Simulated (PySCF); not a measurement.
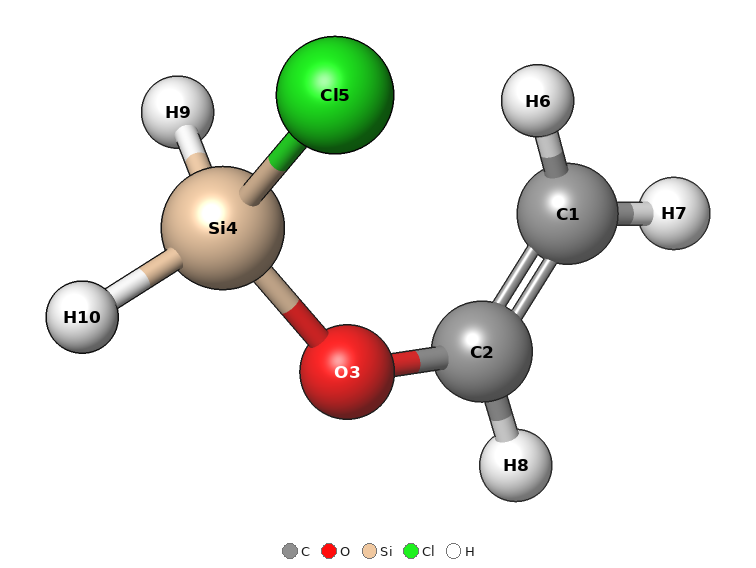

The geometry was computed by an optimisation with PBE0-D3(BJ)/def2-SVP. No frequency run is at hand to confirm it as a minimum. Properties computed with B3LYP/pcJ-1 indirect spin-spin coupling, non-relativistic, gas phase (PySCF 2.14.0). Isotopes: 13C, 1H, 17O, 29Si.

Give the spin–spin coupling constants of these pairs, with the number of bonds between them: O3/Si4, Si4/H10, Si4/H9, C2/Si4, C1/Si4, Si4/H8.

| pair | bonds apart | J (Hz) |
| --- | --- | --- |
| O3, Si4 | 1 | −39.7 |
| Si4, H10 | 1 | −313.2 |
| Si4, H9 | 1 | −287.0 |
| C2, Si4 | 2 | 4.4 |
| C1, Si4 | 3 | −5.1 |
| Si4, H8 | 3 | −14.2 |

The B3LYP/pcJ-1 indirect spin-spin coupling run behind this (10 atoms in its input) took 23 s of wall time on one thread (processor not recorded).
